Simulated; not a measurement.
Np⁸⁸⁺ (Z = 93, 5 electrons) in the configuration [He] 2s2 2p1 (high spin). The calculation used the in-house radial solver at this level: scalar-relativistic Kohn-Sham, r2SCAN, spin-polarised, spherical densities, finite nucleus.

```
Z 93
configuration [He] 2s2 2p1 3s0 3p0
relativity scalar-relativistic
functional r2scan,r2scan
spin polarised
nucleus finite rms 5.7436 fm
c 137.035999084
```

Wanted: the radial probability densities P² of 2s up, 1s up and 2p up.

1s up: outer maximum at 0.00796 bohr, ⟨r⟩ = 0.0134 bohr, 0 nodes, eigenvalue −131.0 keV; 2p up: outer maximum at 0.0395 bohr, ⟨r⟩ = 0.0505 bohr, 0 nodes, eigenvalue −29.08 keV; 2s up: outer maximum at 0.0466 bohr, ⟨r⟩ = 0.0547 bohr, 1 node, eigenvalue −32.81 keV.

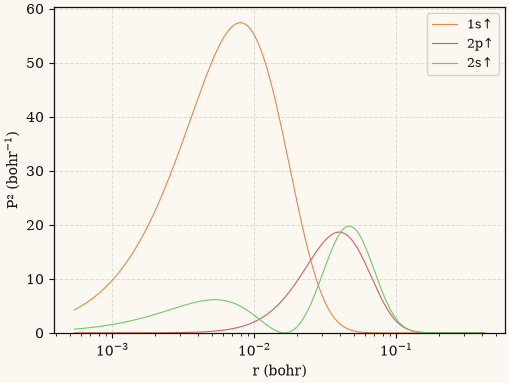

The run behind this took 0.08 s on one thread (processor not recorded).
